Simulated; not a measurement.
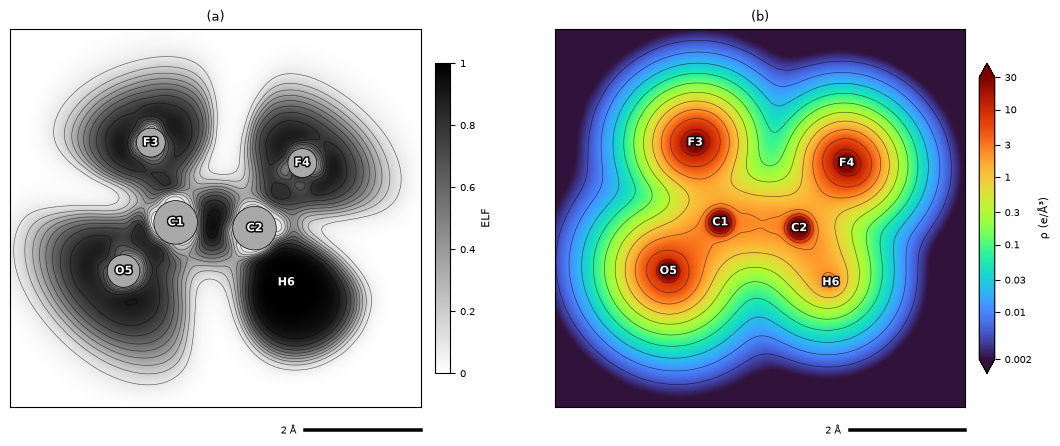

Figure. C2HF2O (SMILES [O-]/C(F)=C/F) (charge −1). (a) ELF; (b) electron density on the molecular plane. Grey discs cover the atomic cores in the ELF map.

Geometry: r2SCAN-D4/def2-SVPD.

Computed with an electronic-structure code, isolated molecule in a Gaussian basis; Kohn-Sham density functional theory, functional PBE0.

```xyz
6

C    -1.6114   -2.0740   -0.4906
C    -1.4356   -2.2253    0.8581
F    -1.9632   -0.7130   -0.8293
F    -1.5901   -1.1607    1.7517
O    -1.5278   -2.8588   -1.4395
H    -1.1677   -3.1621    1.3419
```

Q: Describe what can be read from this map.

A: Atoms in the plane: C, F, O and H. C–O (1.23 Å): the density is about 3.2 e/Å³ at the midpoint; the ELF peaks at about 0.85 between the atoms (a polar covalent bond). C–C (1.37 Å): the density is about 2.2 e/Å³ at the midpoint; the ELF peaks at about 0.95 between the atoms (localised, covalent bonding). C–F (1.40 Å): the density is about 2 e/Å³ at the midpoint, with its minimum of 1.5 e/Å³ about 0.5 Å from C; the ELF peaks at about 0.80 between the atoms, as expected for a shared but strongly polarised pair. C–H (1.09 Å): ρ at the midpoint is about 2 e/Å³; the ELF climbs to about 1 towards the hydrogen, as it does in any bond to H (an ordinary covalent bond to hydrogen). C–F (1.45 Å): the density is about 1.7 e/Å³ at the midpoint, with its minimum of 1.5 e/Å³ about 0.5 Å from C; the ELF peaks at about 0.80 between the atoms, as expected for a polar covalent bond. The ELF also peaks beside O5, F4 and F3, away from the bonds: lone-pair regions.

The run behind this (6 atoms in its input) took 3.9 s of wall time on 2 threads of Arm Neoverse V1. Command: `dft run input.yaml --threads 2 --pin off --max-ram 4350MiB --events-out events.jsonl --progress --plain --runs-dir runs`. The host was shared, and the program was a development build.
